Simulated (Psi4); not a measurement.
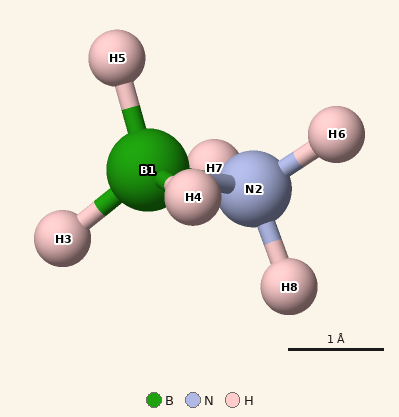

The structure as given in the input (ball-and-stick view, seen at a tilt; atoms are numbered from 1 in the order of the input).

**Run report: BNH6, excited-state calculation (part 1 of 4)**

BNH6, SMILES [BH3-][NH3+], computed with EOM-CCSD/pcseg-1, RHF (Psi4 1.11).

The atoms were displaced at random from an optimised geometry.

The input (calc.py):
```python
import psi4

psi4.set_memory('1600 MB')
psi4.set_num_threads(1)
psi4.set_output_file('output.dat', False)

with open('bh6n.xyz') as f:
    atoms = ''.join(f.readlines()[2:])
geom = psi4.geometry('0 1\n' + atoms + 'symmetry c1\nno_reorient\nno_com')

psi4.set_options(dict(scf_type='pk', roots_per_irrep=[4]))

e, wfn = psi4.properties("eom-ccsd/pcseg-1", properties=['oscillator_strength'], return_wfn=True)
print(f'eom-ccsd/pcseg-1 energy: {e:.10f} Eh')
for k, v in sorted(psi4.core.scalar_variables().items()):
    print(f'{k:45s} {v:18.10f}')
```

File bh6n.xyz:
```
8
BH6N
B     -0.157447     0.251324    -0.745079
N      0.281863    -0.280741     0.755016
H     -0.048399    -0.696783    -1.453228
H     -1.305079     0.680446    -0.748614
H      0.632262     1.136665    -1.036582
H      0.114720     0.526557     1.449319
H      1.079029    -0.548060     0.657148
H     -0.487018    -1.001654     1.065825
```

Run as:
```bash
python calc.py
```

What the program printed:
```
Psi4 1.11 release

    Primary   basis highest AM E, G, H:  7, 6, 3
    Auxiliary basis highest AM E, G, H:  7, 7, 4
    Onebody   basis highest AM E, G, H:  -, -, -
    Solid Harmonics ordering:            Gaussian

   => Loading Basis Set <=

    Name: PCSEG-1
    Role: ORBITAL
    Keyword: BASIS

         ---------------------------------------------------------
                                   SCF
                              RHF Reference
                        1 Threads,   1525 MiB Core
         ---------------------------------------------------------

  ==> Geometry <==

    Molecular point group: c1
    Full point group: C1

    Geometry (in Angstrom), charge = 0, multiplicity = 1:

       Center              X                  Y                   Z               Mass
    ------------   -----------------  -----------------  -----------------  -----------------
         B           -0.157447000000     0.251324000000    -0.745079000000    11.009305360000
         N            0.281863000000    -0.280741000000     0.755016000000    14.003074004430
         H           -0.048399000000    -0.696783000000    -1.453228000000     1.007825032230
         H           -1.305079000000     0.680446000000    -0.748614000000     1.007825032230
         H            0.632262000000     1.136665000000    -1.036582000000     1.007825032230
         H            0.114720000000     0.526557000000     1.449319000000     1.007825032230
         H            1.079029000000    -0.548060000000     0.657148000000     1.007825032230
         H           -0.487018000000    -1.001654000000     1.065825000000     1.007825032230

  Running in c1 symmetry.

  Rotational constants: A =      2.42584  B =      0.58943  C =      0.58631 [cm^-1]
  Rotational constants: A =  72724.78095  B =  17670.51706  C =  17577.12944 [MHz]
  Nuclear repulsion =   40.916965324173496

  Charge       = 0
  Multiplicity = 1
  Electrons    = 18
  Nalpha       = 9
  Nbeta        = 9

  ==> Algorithm <==

  SCF Algorithm Type is PK.
  DIIS enabled.
  MOM disabled.
  Fractional occupation disabled.
  Guess Type is SAD.
  Energy threshold   = 1.00e-10
  Density threshold  = 1.00e-10
  Integral threshold = 1.00e-12

  ==> Primary Basis <==

  Basis Set: PCSEG-1
    Blend: PCSEG-1
    Number of shells: 30
    Number of basis functions: 58
    Number of Cartesian functions: 60
    Spherical Harmonics?: true
    Max angular momentum: 2

  ==> Integral Setup <==

  Using in-core PK algorithm.
   Calculation information:
      Number of atoms:                   8
      Number of AO shells:              30
      Number of primitives:             56
      Number of atomic orbitals:        60
      Number of basis functions:        58

      Integral cutoff                 1.00e-12
      Number of threads:                 1

  Performing in-core PK
  Using 2929232 doubles for integral storage.
  We computed 108303 shell quartets total.
  Whereas there are 108345 unique shell quartets.

  ==> DiskJK: Disk-Based J/K Matrices <==

    J tasked:                  Yes
    K tasked:                  Yes
    wK tasked:                  No
    Memory [MiB]:             1144
    Schwarz Cutoff:          1E-12

  Minimum eigenvalue in the overlap matrix is 8.6473219874E-03.
  Reciprocal condition number of the overlap matrix is 1.4936444971E-03.
    Using symmetric orthogonalization.

  ==> Pre-Iterations <==

  SCF Guess: Superposition of Atomic Densities via on-the-fly atomic UHF (no occupation information).

   -------------------------
    Irrep   Nso     Nmo
   -------------------------
     A         58      58
   -------------------------
    Total      58      58
   -------------------------

  ==> Iterations <==

                        Total Energy        Delta E     RMS |[F,P]|

   @RHF iter SAD:   -81.95778951490435   -8.19578e+01   0.00000e+00
   @RHF iter   1:   -82.45089047007713   -4.93101e-01   6.60609e-03 ADIIS/DIIS
   @RHF iter   2:   -82.53320318433060   -8.23127e-02   2.66891e-03 ADIIS/DIIS
   @RHF iter   3:   -82.54470705991223   -1.15039e-02   6.35408e-04 ADIIS/DIIS
   @RHF iter   4:   -82.54581520026075   -1.10814e-03   1.87918e-04 ADIIS/DIIS
   @RHF iter   5:   -82.54589871171881   -8.35115e-05   3.66564e-05 DIIS
   @RHF iter   6:   -82.54590485561110   -6.14389e-06   7.10233e-06 DIIS
   @RHF iter   7:   -82.54590508283826   -2.27227e-07   1.25248e-06 DIIS
   @RHF iter   8:   -82.54590508883778   -5.99952e-09   2.24840e-07 DIIS
   @RHF iter   9:   -82.54590508906252   -2.24730e-10   3.35892e-08 DIIS
   @RHF iter  10:   -82.54590508906691   -4.39115e-12   6.84582e-09 DIIS
   @RHF iter  11:   -82.54590508906728   -3.69482e-13   1.55727e-09 DIIS
   @RHF iter  12:   -82.54590508906722    5.68434e-14   3.10382e-10 DIIS
   @RHF iter  13:   -82.54590508906733   -1.13687e-13   5.35412e-11 DIIS
  Energy and wave function converged.

  ==> Post-Iterations <==

    Orbital Energies [Eh]
    ---------------------

    Doubly Occupied:

       1A    -15.632358     2A     -7.523750     3A     -1.269005
       4A     -0.799612     5A     -0.705989     6A     -0.692153
       7A     -0.515105     8A     -0.412852     9A     -0.406640

    Virtual:

      10A      0.112598    11A      0.173403    12A      0.199163
      13A      0.262256    14A      0.266497    15A      0.285653
      16A      0.288967    17A      0.426393    18A      0.434934
      19A      0.553258    20A      0.608053    21A      0.730149
      22A      0.734755    23A      0.845790    24A      0.893375
      25A      0.938212    26A      0.955220    27A      0.974234
      28A      0.993723    29A      1.051809    30A      1.500113
      31A      1.527587    32A      1.654007    33A      1.801108
      34A      1.820293    35A      1.923929    36A      1.995330
      37A      2.010747    38A      2.064965    39A      2.181920
      40A      2.273147    41A      2.369771    42A      2.392379
      43A      2.432238    44A      2.491982    45A      2.588229
      46A      2.683790    47A      2.703552    48A      2.800642
      49A      2.854172    50A      2.933072    51A      3.129901
      52A      3.161778    53A      3.242999    54A      3.440387
      55A      3.486166    56A      3.532915    57A      3.690479
      58A      4.139423

    Final Occupation by Irrep:
              A
    DOCC [     9 ]
    NA   [     9 ]
    NB   [     9 ]

  @RHF Final Energy:   -82.54590508906733

   => Energetics <=

    Nuclear Repulsion Energy =             40.9169653241734963
    One-Electron Energy =                -191.0108135423070621
    Two-Electron Energy =                  67.5479431290662262
    Total Energy =                        -82.5459050890673325

Computation Completed

Properties will be evaluated at   0.000000,   0.000000,   0.000000 [a0]

Properties computed using the SCF density matrix

 Multipole Moments:

 ------------------------------------------------------------------------------------
     Multipole            Electronic (a.u.)      Nuclear  (a.u.)        Total (a.u.)
 ------------------------------------------------------------------------------------

 L = 1.  Multiply by 2.5417464519 to convert [e a0] to [Debye]
 Dipole X            :         -1.8337271            2.2134759            0.3797488
 Dipole Y            :          0.4770930           -1.1553710           -0.6782780
 Dipole Z            :         -0.7610425            2.8224666            2.0614241
 Magnitude           :                                                    2.2031204

 ------------------------------------------------------------------------------------

	total time  =          1 seconds =       0.02 minutes
 MINTS: Wrapper to libmints.

   Calculation information:
      Number of threads:                 1
      Number of atoms:                   8
      Number of AO shells:              30
      Number of SO shells:              30
      Number of primitives:             56
      Number of atomic orbitals:        60
      Number of basis functions:        58

      Number of irreps:                  1
      Integral cutoff                 1.00e-12
      Number of functions per irrep: [  58 ]

 OEINTS: Overlap, kinetic, potential, dipole, and quadrupole integrals
         stored in file 35.

      Computing two-electron integrals...done
      Computed 1452636 non-zero two-electron integrals.
        Stored in file 33.

	Wfn Parameters:
	--------------------
	Wavefunction         = EOM_CCSD
	Number of irreps     = 1
	Number of MOs        = 58
	Number of active MOs = 58
	AO-Basis             = NONE
	Semicanonical        = false
	Reference            = RHF
	Print Level          = 1

	IRREP	# MOs	# FZDC	# DOCC	# SOCC	# VIRT	# FZVR
	-----	-----	------	------	------	------	------
	 A	   58	    0	    9	    0	    49	    0
	Transforming integrals...
	IWL integrals will be deleted.
	(OO|OO)...
	Presorting SO-basis two-electron integrals.
	Sorting File: SO Ints (nn|nn) nbuckets = 1
	Constructing frozen core operators
	Starting first half-transformation.
	Sorting half-transformed integrals.
	First half integral transformation complete.
	Starting second half-transformation.
	Two-electron integral transformation complete.
	(OO|OV)...
	Starting second half-transformation.
	Two-electron integral transformation complete.
	(OO|VV)...
	Starting second half-transformation.
	Two-electron integral transformation complete.
	(OV|OO)...
	Starting first half-transformation.
	Sorting half-transformed integrals.
	First half integral transformation complete.
	Starting second half-transformation.
	Two-electron integral transformation complete.
	(OV|OV)...
	Starting second half-transformation.
	Two-electron integral transformation complete.
	(OV|VV)...
	Starting second half-transformation.
	Two-electron integral transformation complete.
	(VV|OO)...
	Starting first half-transformation.
	Sorting half-transformed integrals.
	First half integral transformation complete.
	Starting second half-transformation.
	Two-electron integral transformation complete.
	(VV|OV)...
	Starting second half-transformation.
	Two-electron integral transformation complete.
	(VV|VV)...
	Starting second half-transformation.
	Two-electron integral transformation complete.
	Frozen core energy     =      0.00000000000000

	Size of irrep 0 of <ab|cd> integrals:      5.765 (MW) /     46.118 (MB)
	Total:                                     5.765 (MW) /     46.118 (MB)

	Size of irrep 0 of <ia|bc> integrals:      1.059 (MW) /      8.471 (MB)
	Total:                                     1.059 (MW) /      8.471 (MB)

	Size of irrep 0 of tijab amplitudes:       0.194 (MW) /      1.556 (MB)
	Total:                                     0.194 (MW) /      1.556 (MB)

	Nuclear Rep. energy          =     40.91696532417350
	SCF energy                   =    -82.54590508906733
	One-electron energy          =   -191.01081354903482
	Two-electron energy          =     67.54794313579397
	Reference energy             =    -82.54590508906736

	total time  =          1 seconds =       0.02 minutes
            **************************
            *                        *
            *        CCENERGY        *
            *                        *
            **************************

    Nuclear Rep. energy (wfn)     =   40.916965324173496
    SCF energy          (wfn)     =  -82.545905089067332
    Reference energy    (file100) =  -82.545905089067361

    Input parameters:
    -----------------
    Wave function   =     EOM_CCSD
    Reference wfn   =     RHF
    Brueckner       =     No
    Memory (Mbytes) =     1600.0
    Maxiter         =     50
    R_Convergence   =     1.0e-07
    E_Convergence   =     1.0e-08
    Restart         =     Yes
    DIIS            =     Yes
    AO Basis        =     NONE
    ABCD            =     NEW
    Cache Level     =     2
    Cache Type      =     LOW
    Print Level     =     1
    Num. of threads =     1
    # Amps to Print =     10
    Print MP2 Amps? =     No
    Analyze T2 Amps =     No
    Print Pair Ener =     No
    Local CC        =     No
    SCS-MP2         =     False
    SCSN-MP2        =     False
    SCS-CCSD        =     False

MP2 correlation energy -0.3006025898742913
                Solving CC Amplitude Equations
                ------------------------------
  Iter             Energy              RMS        T1Diag      D1Diag    New D1Diag    D2Diag
  ----     ---------------------    ---------   ----------  ----------  ----------   --------
     0        -0.300602589874291    0.000e+00    0.000000    0.000000    0.000000    0.116574
     1        -0.323330017553401    4.931e-02    0.004803    0.011768    0.011768    0.128430
     2        -0.332731496188083    1.608e-02    0.005915    0.014447    0.014447    0.135794
     3        -0.333312520582317    3.663e-03    0.006383    0.015888    0.015888    0.137070
     4        -0.333363591099655    1.040e-03    0.006462    0.016084    0.016084    0.137387
     5        -0.333376528081047    2.386e-04    0.006481    0.016165    0.016165    0.137420
     6        -0.333376481509616    7.178e-05    0.006486    0.016185    0.016185    0.137419
     7        -0.333376430958173    1.851e-05    0.006487    0.016189    0.016189    0.137419
     8        -0.333376614674003    5.526e-06    0.006487    0.016192    0.016192    0.137419
     9        -0.333376518233972    1.638e-06    0.006487    0.016192    0.016192    0.137419
    10        -0.333376504727206    6.074e-07    0.006487    0.016192    0.016192    0.137418
    11        -0.333376514080105    1.749e-07    0.006487    0.016192    0.016192    0.137418
    12        -0.333376519314747    6.140e-08    0.006487    0.016192    0.016192    0.137418

    Iterations converged.

    Largest TIA Amplitudes:
              6   4         0.0094292089
              8   5         0.0060227517
              7   6        -0.0055379802
              5  17        -0.0049926254
              6   9        -0.0049067104
              5  30         0.0048535523
              3   2         0.0048053170
              6  25        -0.0047537083
              8   8        -0.0046531582
              7   5         0.0045221415

    Largest TIjAb Amplitudes:
      7   7   7   7        -0.0315288261
      8   8   8   8        -0.0307043958
      5   5   1   1        -0.0306629828
      5   5  10  10        -0.0294387706
      3   3  19  19        -0.0211912413
      4   4   9   9        -0.0206818967
      8   8   5   5        -0.0204322279
      8   8   6   6        -0.0202814515
      7   7   5   5        -0.0197563708
      8   8  15  15        -0.0194973415

    SCF energy       (wfn)                    =  -82.545905089067332
    Reference energy (file100)                =  -82.545905089067361

    Opposite-spin MP2 correlation energy      =   -0.239151934824934
    Same-spin MP2 correlation energy          =   -0.061450655049357
    Singles MP2 correlation energy            =   -0.000000000000000
    MP2 correlation energy                    =   -0.300602589874291
      * MP2 total energy                      =  -82.846507678941649

    Opposite-spin CCSD correlation energy     =   -0.275888418249016
    Same-spin CCSD correlation energy         =   -0.057488101065731
    Singles CCSD correlation energy           =    0.000000000000000
    CCSD correlation energy                   =   -0.333376519314747
      * CCSD total energy                     =  -82.879281608382115

			**************************
			*                        *
			*         CCHBAR         *
			*                        *
			**************************

	**********************************************************
	*  CCEOM: An Equation of Motion Coupled Cluster Program  *
	**********************************************************

	Nuclear Rep. energy (wfn)     =   40.916965324173496
	SCF energy          (wfn)     =  -82.545905089067332
	Reference energy    (file100) =  -82.545905089067361
	CCSD energy         (file100) =   -0.333376519314747

	Input parameters:
	-----------------
	Reference wfn   =     RHF
	Reference EOM wfn=     RHF
	Memory (Mbytes) =  1600.0
	ABCD            =     NEW
	Cache Level     =    2
	Cache Type      =     LRU
	Num. of threads =     1
	Local CC        =     No

	CCEOM parameters:
	-----------------
	States sought per irrep     = A 4,
	Max. number of iterations   =    80
	Vectors stored per root     =    12
	Print HbarSS iterations?    =     0
	Excitation range for HBarSS =     2
	Eigenvalue tolerance        = 1.0e-05
	Eigenvalue toleranceSS      = 1.0e-06
	Residual vector tolerance   = 1.0e-04
	Residual vector toleranceSS = 1.0e-06
	Complex tolerance           = 1.0e-12
	Root for properties         =     4
	Sym of state for properties =      A
	Guess vectors taken from    = SINGLES
	Restart EOM CC3             = NO
	Collapse with last vector   = YES

Fae   dot Fae   total  216.4678328218
Fmi   dot Fmi   total  305.0417012349
Fme   dot Fme   total    0.0000430841
WMBIJ dot WMBIJ total    0.0000000000
Wmbij dot Wmbij total    0.0000000000
WMbIj dot WMbIj total    1.6236114929
WmBiJ dot WmBiJ total    0.0000000000
Symmetry of ground state: A
Symmetry of excited state: A
Symmetry of right eigenvector: A
Seeking states with multiplicity of 1
Obtaining initial guess from singles-singles block of Hbar...Done.
```

The Psi4 run behind this (8 atoms in its input) needed 26 s on one thread of AMD EPYC 7R43 (Zen 3). The host was shared with other jobs, which can slow a run.
